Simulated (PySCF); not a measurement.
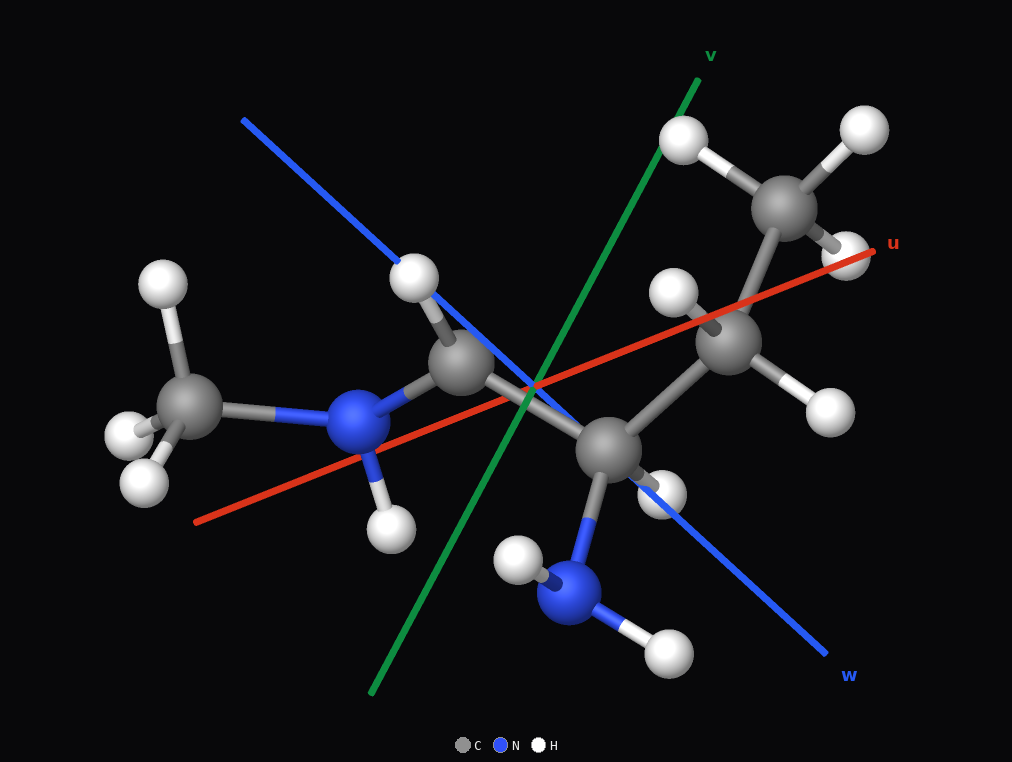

The lines u, v and w are the principal axes of the g tensor. Charge 0, doublet. The computed structure is the end point of a GFN2-xTB optimisation. No frequency run is at hand to confirm it as a minimum. Properties computed with UKS B3LYP, pcH-1 on C H N, non-relativistic, mean-field spin-orbit, GIAO (PySCF 2.14.0).

Question. Along which axis does g lie farthest from the free-electron value?

Answer. Along w: the shift is 1065 ppm.

Give the principal values and shifts.

```tsv
axis	g	shift (ppm)
u	2.00263	312
v	2.00211	−213
w	2.00338	1065
```

Run time: the PySCF run behind this (20 atoms in its input) took 78 s on one thread of Arm Neoverse V2, with a peak memory of 0.97 GiB. The host was shared with other jobs.
